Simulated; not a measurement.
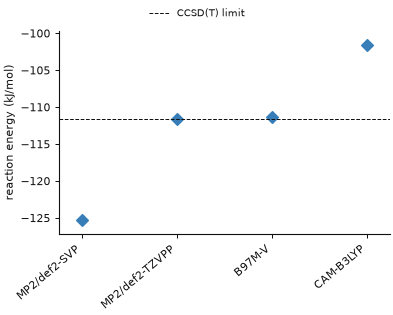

Electronic reaction energy of AlH₃ ([AlH3]) + SiNH₅ (N[SiH3]) → AlSiNH₈ ([AlH3-][NH2+][SiH3]) (SMILES in brackets) at several levels (functionals in def2-TZVPP unless a basis is named), isolated molecules at PBE0-D4 triple-zeta geometries, minima by their frequencies, no zero-point or thermal terms. The line is frozen-core CCSD(T) at the basis limit (MP2 extrapolated from triple and quadruple zeta, plus CCSD(T) less MP2 in a smaller set). No dispersion term is added to CAM-B3LYP. The distance of MP2/def2-SVP and MP2/def2-TZVPP to the limit includes basis error.

> What do zero-point energy and temperature add?

Zero-point change 14.0 kJ/mol; at 298.15 K and 1 bar the CCSD(T) limit plus thermal terms gives an enthalpy of reaction of −101.7 and a free energy of −60.6 kJ/mol (harmonic PBE0-D4 modes, ideal gas).

> What range do the values span, the line included?

From −125.4 kJ/mol (MP2/def2-SVP) to −101.6 kJ/mol (CAM-B3LYP).
